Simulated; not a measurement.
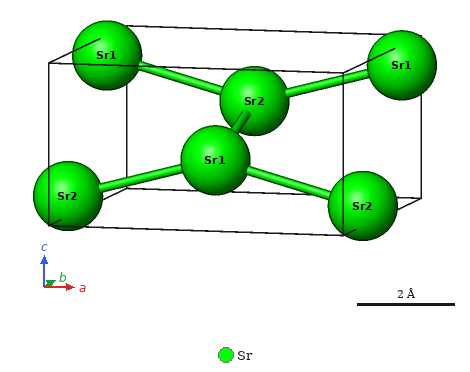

The structure as given in the input (ball-and-stick view of the cell 2 times as large as that of the calculation, set on its symmetry axes, seen slightly off an axis; atoms are numbered from 1 in the order of the input). An atom can appear more than once, as a periodic image. Near neighbours in the periodic cell (some may lie outside the picture): Sr has 6 Sr at 3.26 to 3.39 Å.

Geometry relaxation, with input and output: Sr

The run: geometry relaxation of Sr (I4₁/amd, 2 atoms in the cell). Method and program: DFT, PBE, PAW with the program's default frozen-core files, scalar-relativistic, no spin polarisation.

Its volume is 0.60 times that of the source entry. It belongs to a series of runs on one base structure; here: shape and atoms relaxed at 0.6 of the volume. Figures and captions count atoms from 1; the log counts them from 0 in places.

## Input file
```yaml
crystal:
  lattice:
    - [-3.1505069573, 3.1505069573, 1.6932251815]
    - [3.1505069573, -3.1505069573, 1.6932251815]
    - [3.1505069573, 3.1505069573, -1.6932251815]
  atoms:
    - { symbol: Sr, position: [-0.375, -0.125, -0.25] }
    - { symbol: Sr, position: [0.375, 0.125, 0.25] }
kpoints:
  mp_grid: { grid: [12, 12, 12] }
scf:
  occupations: { method: fermi_dirac, width: 0.1 }
hamiltonian:
  xc: pbe
  pseudopotentials: { kind: paw }
output:
  forces: true
  stress: true
relax:
  f_tol: 0.005
  max_steps: 30
  cell: { stress_tol: 0.35, fix: [volume] }
```

Machine: 1 thread of Arm Neoverse V1, 112 GiB of memory available, shared host.

Run as:
```bash
dft run input.yaml --threads 1 --pin off --max-ram 2048MiB --backend cpu --events-out ev --progress --plain --runs-dir out
```

## What the program printed
```
Engine: dft, aarch64-unknown-linux-gnu
Pseudopotentials: kind: paw
Pseudopotential: Sr, paw, valence charge 10, recommended cutoff 420 eV (normal), Sr.paw
Functional definition: PBE
  parameter kappa = 0.804
  parameter beta = 0.06672455060314922
  exchange = pbe_x(kappa = kappa, mu = beta*pi^2/3)
  correlation = pbe_c(beta = beta)
Crystal: 2 atoms, lattice volume = 67.226 Å³
Basis set: ecut = 420 eV, 1277 PW (Γ), exchange–correlation on 64×64×64 points (8 copies of the dense FFT grid, shifted against one another)
Bands: 14, of which v1, the nominal top of the filled ones, is band 10 counted from 1 (9 counted from 0)
Symmetry: 16 space group operations
Space group: I41/amd (ITA 141), of the structure as read, at distance tolerance 4.1e-5 Å
k-points: 163 of 1728
Non-local potential: Sr, projectors of the file, l = 0: 3, l = 1: 2, l = 2: 2
PAW form: soft (Blöchl's): semilocal exchange-correlation on the pseudo side does not see the compensation charge
PAW one-centre angular grid: Sr, 110 points (default); XC on 64 Gauss nodes
Initial density: superposition of atomic densities (neutral atoms: chi_scale 0, normalization atom), corrected by the library's trained network
Initial wavefunctions: pseudopotential atomic-orbital guess
Functional: x = pbe(κ = 0.804, μ = 0.2195149727645171), c = pbe(β = 0.06672455060314922)
SCF iter   1: F=—  HF=-7087.050383 eV  |F-HF|=—  |Δ(HF+E_count)|=         —  Δρ=2.99e-3  dr2=1.03e-2  ethr=1.77e-3  ⟨swp⟩=7.7  Hψ=16568  notcnv=0
preconditioner: auto → Kerker (q_TF=auto, 2.229 Å⁻¹)  [metal: Δε(μ)=0.020 eV  Ē_g=2.754 eV  σ=0.100 eV  W_gap=0.05  n_scr=16 (ndim 8)  ℏωp=9.1 eV  f_vac=0.000  D(μ)=0.99/eV (n_scr^D=4)]
SCF iter   2: F=—  HF=-7087.050151 eV  |F-HF|=—  |Δ(HF+E_count)|=   2.32e-4  Δρ=2.01e-3  dr2=4.95e-3  ethr=5.17e-5  ⟨swp⟩=2.5  Hψ=4711  notcnv=0
SCF iter   3: F=—  HF=-7087.049481 eV  |F-HF|=—  |Δ(HF+E_count)|=   6.70e-4  Δρ=6.76e-4  dr2=2.46e-4  ethr=2.47e-5  ⟨swp⟩=2.2  Hψ=3924  notcnv=0
SCF iter   4: F=—  HF=-7087.049454 eV  |F-HF|=—  |Δ(HF+E_count)|=   2.76e-5  Δρ=3.59e-4  dr2=5.16e-5  ethr=1.23e-6  ⟨swp⟩=1.2  Hψ=2527  notcnv=0
SCF iter   5: F=—  HF=-7087.049438 eV  |F-HF|=—  |Δ(HF+E_count)|=   1.60e-5  Δρ=3.13e-5  dr2=4.80e-7  ethr=2.58e-7  ⟨swp⟩=2.5  Hψ=3957  notcnv=0
SCF iter   6: F=-7087.049438 eV  HF=-7087.049438 eV  |F-HF|=3.64e-9  |Δ(HF+E_count)|=   4.62e-7  Δρ=7.23e-6  dr2=2.15e-8  ethr=5.00e-10  ⟨swp⟩=5.7  Hψ=9439  notcnv=0
SCF 1 converged in 6 iterations: F = -7087.049438 eV  dr2 = 2.15e-8
  greatest PAW one-centre occupation: 0.988 electrons in one spin orbital (limit 2), on the Sr atom at site 1 (counted from 0), in its partial waves of l = 0
relax step   1: F+E_penalty+E_count = -7087.04943833 eV  Δ(F+E_penalty+E_count) = +0.000e0 eV  max|allowed force component| = 0.000e0 eV/Å  Δτ_max = 0.0000 Å  P = +9.907 GPa  Ω = 67.226 Å³  fix = [volume]  reactions: volume +9.907 GPa  (6 SCF iters, dr2 threshold 1.00e-7 eV, accepted)
Initial density: handed on by an earlier stage of this run
Initial wavefunctions: pseudopotential atomic-orbital guess (no wavefunctions were taken with the density)
iter 1 solved again at ethr=6.83e-7 eV; its pass at ethr=3.10e-3 eV (dr2=1.37e-4 eV) is discarded
SCF iter   1: F=—  HF=-7087.049444 eV  |F-HF|=—  |Δ(HF+E_count)|=         —  Δρ=7.42e-6  dr2=2.06e-8  ethr=6.83e-7  ⟨swp⟩=3.0  Hψ=23065  notcnv=0
eigensolver tolerance schedule: the retry pair's looser diagonalisation over-reported the residual by 6641.76 of it (diagonalisation noise at an unbounded share of the residual, at the tolerance the schedule requests for it); recorded, not acted on — ethr = c·dr2/N_el stays at c = 1.0e-1
preconditioner: auto → Kerker (q_TF=auto, 2.229 Å⁻¹)  [metal: Δε(μ)=0.024 eV  Ē_g=2.753 eV  σ=0.100 eV  W_gap=0.06  n_scr=16 (ndim 8)  ℏωp=9.1 eV  f_vac=0.000  D(μ)=1.01/eV (n_scr^D=4)]
SCF iter   2: F=—  HF=-7087.049438 eV  |F-HF|=—  |Δ(HF+E_count)|=   5.70e-6  Δρ=4.14e-6  dr2=8.00e-9  ethr=1.03e-10  ⟨swp⟩=3.6  Hψ=5897  notcnv=0
SCF iter   3: F=-7087.049438 eV  HF=-7087.049438 eV  |F-HF|=1.49e-10  |Δ(HF+E_count)|=   2.73e-9  Δρ=1.05e-6  dr2=5.09e-10  ethr=4.90e-12  ⟨swp⟩=3.9  Hψ=10732  notcnv=0
SCF 2 converged in 3 iterations: F = -7087.049438 eV  dr2 = 5.09e-10
relax step   2: F+E_penalty+E_count = -7087.04943833 eV  Δ(F+E_penalty+E_count) = -4.286e-9 eV  max|allowed force component| = 1.735e-18 eV/Å  Δτ_max = 0.0000 Å  P = +9.907 GPa  Ω = 67.226 Å³  fix = [volume]  reactions: volume +9.907 GPa  stress off target by 3.40e-1 GPa on what of the cell is left free  SCF on the basis re-selected at this cell (its energy is not comparable with the rows above)  (3 SCF iters)
```

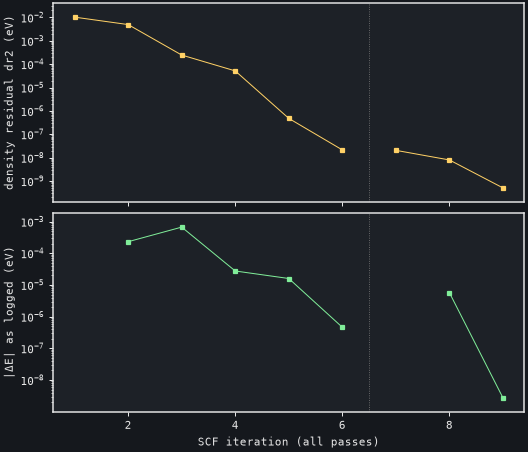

Convergence of the self-consistent field: density residual dr2 and size of the energy change against the SCF iteration. The dotted lines part the SCF passes of the relaxation: geometry steps, rejected trials and re-solves on a re-selected basis. The passes take 6 and 3 iterations.

```
basis re-selected at this cell: Δ(F+E_penalty+E_count) = -4.286e-9 eV, ΔP = +0.000 GPa vs the last step (what re-selecting the basis moved, of the pressure what is left beyond the Pulay correction that the steps carried, after the strain that the cell walked since its last selection, with what the two solves' SCF thresholds leave and, on support functions, any second-order correction that the steps lacked; it is no measure of the basis error at this ecutwfc). This SCF's stress stands 3.40e-1 GPa from its target on what of the cell is left free (relax.cell.stress_tol is 3.50e-1 GPa) and its largest allowed force component is 1.73e-18 eV/Å (relax.f_tol is 5.00e-3 eV/Å): within both
SCF converged after 3 iterations
Free energy (F): -7087.049438 eV
Harris-Foulkes:  -7087.049438 eV  (|F-HF|=1.49e-10)
Internal energy: -7087.012575 eV  (E = F + TS)
E sigma→0 (E₀):  -7087.031007 eV
Entropy (-TS):   -0.036863 eV (-18.432 meV/atom)
Fermi energy:    9.037380 eV
--- Per-component energies (eV) ---
  E_band       = -180.639116
  E_kinetic    = 494.441480
  E_local      = -1274.796462  (includes V_loc(G=0)·N_el)
  E_nonlocal   = 404.924454
  E_hartree    = 300.569531
  E_xc         = -347.477788
  E_vxc        = -325.400906  (∫ρ·V_xc dr)
  E_paw        = -5389.401951  (= ΣΔE_a)
  E_vpaw       = -80.946525  (= ΣTr[D̂ρ^β])
  E_aug_tail   = -0.000003  (compensation charges beyond the density's cutoff)
  E_ewald      = -1275.271837
  E_smearing   = -0.036863  (= −TS)
  E_closure    = -0.000000  (closes the sum)
  Σ components = -7087.049438   (vs F -7087.049438, Δ=0.00e0)
--- Forces (eV/Å), atoms counted from 1 ---
  atom   1  Sr     0.00000000     0.00000000     0.00000000
  atom   2  Sr     0.00000000    -0.00000000     0.00000000
  max |Σ_I F_I| component: 3.47e-18 eV/Å
--- Stress (GPa, compression-positive) ---
        9.736892       0.000000       0.000000
        0.000000       9.736892       0.000000
        0.000000      -0.000000      10.246229
  P = ⅓ Tr σ = 9.9067 GPa (99.067 kbar)
--- Relaxed structure (1 steps of the walk, 1 accepted, 1 SCFs on fresh bases) ---
  F+E_penalty+E_count = -7087.04943833 eV   max|allowed force component| = 1.735e-18 eV/Å   (the final SCF, on the basis selected at the relaxed cell)
  cell:  # Å, volume = 67.2257 Å³
    - [-3.1505069573, 3.1505069573, 1.6932251815]
    - [3.1505069573, -3.1505069573, 1.6932251815]
    - [3.1505069573, 3.1505069573, -1.6932251815]
  atoms:
    - { symbol: Sr, position: [-0.375, -0.12499999999999999, -0.24999999999999997] }
    - { symbol: Sr, position: [0.375, 0.12499999999999999, 0.24999999999999997] }
```

## Trajectory as extended XYZ (Å, eV, eV/Å), 2 frames, from step=1 to step=2
```
2
Lattice="-3.1505 3.1505 1.6932 3.1505 -3.1505 1.6932 3.1505 3.1505 -1.6932" Properties=species:S:1:pos:R:3:forces:R:3 step=1 energy=-7087.04944 pressure_GPa=9.91
Sr    0.0000   -1.5753   -0.4233    0.0000   0.0000   0.0000
Sr    0.0000    1.5753    0.4233    0.0000   0.0000   0.0000
2
Lattice="-3.1505 3.1505 1.6932 3.1505 -3.1505 1.6932 3.1505 3.1505 -1.6932" Properties=species:S:1:pos:R:3:forces:R:3 step=2 energy=-7087.04944 pressure_GPa=9.91
Sr    0.0000   -1.5753   -0.4233    0.0000   0.0000   0.0000
Sr    0.0000    1.5753    0.4233    0.0000   0.0000   0.0000
```

## Summary

```csv
quantity,value
outcome,converged
space group (tolerance 0.01 Å),I4₁/amd (141)
electrons treated,20
free energy,−7087.0494 eV
Fermi energy,9.037 eV
pressure,9.91 GPa
final volume,67.23 Å³
largest force (length of the vector) at the end,under 0.001 eV/Å
final cell,"a = 4.766 Å, b = 4.766 Å, c = 4.766 Å, α = 97.25°, β = 97.25°, γ = 138.38°"
wall time,14 s
peak memory,0.42 GiB
```

## Remarks

The cell is under a pressure of 9.9 GPa at this level, so it is not at its equilibrium volume.
